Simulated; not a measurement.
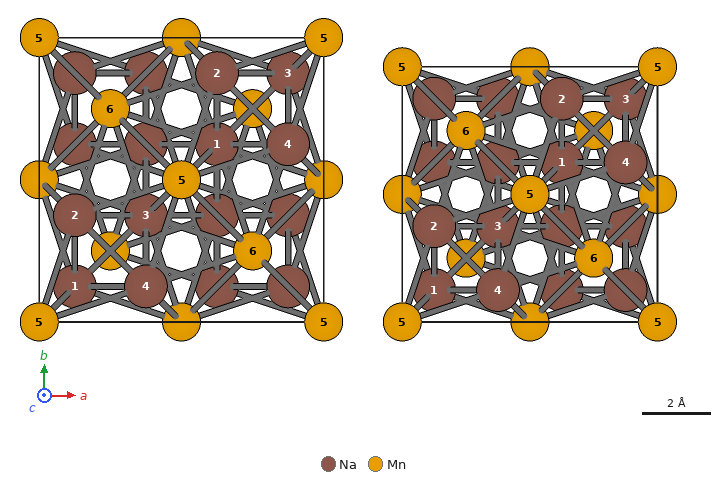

Two geometries of crystalline Na$_{2}$Mn (built on the cubic Laves (C15)_227 type) (coarse preliminary run), drawn at one scale. One is the start of a relaxation, the other its converged end. The picture is a ball-and-stick view of the conventional cell (4 times the calculation's cell), seen along the c axis. Lengths and directions refer to the drawn axes.

These are results of DFT PBE, scalar-relativistic, plane waves, PAW, not measurements. Settings: plane-wave cutoff 420 eV; k-point mesh 4 × 4 × 4; occupations gaussian; smearing width 0.1 eV; collinear spin; cell and atoms relaxed; force threshold 0.04 eV/Å; at most 70 steps.

Which geometry has the lower energy?

The left one is the relaxed one. Case: cubic Laves (C15) type (Fd-3m, No. 227). The energy falls by 180 meV per atom in 4 accepted moves (6 points after the start). All forces vanish by symmetry, so only the cell relaxes. The pressure goes from 10.46 to 0.20 GPa. The SCF was repeated twice at an unchanged geometry on a basis and grid sized afresh for the cell, which shifted the energy by 6.1 meV per atom at most. The atoms keep their places relative to the cell (all moves are under 0.005 Å). The drawn cell changes as follows: a = b = c 7.603 → 8.472 Å (+11.4 %); the volume changes by +38.4 %. Near-neighbour distances that change, for instance: Mn5–Mn6 3.292 → 3.669 Å, Na1–Mn5 3.152 → 3.513 Å, Na1–Na2 2.688 → 2.995 Å. The space group stays Fd-3m (No. 227).

Timing: the PBE cell relaxation behind this (6 atoms in its input) needed 41 s of wall time on one thread of Arm Neoverse V2, with a peak memory of 0.45 GiB. Launch command: `dft run input.yaml --threads 1 --pin off --max-ram 2560MiB --backend cpu --events-out ev --progress --plain --runs-dir out`. The host was shared, so the time is rough. The program was a development build.
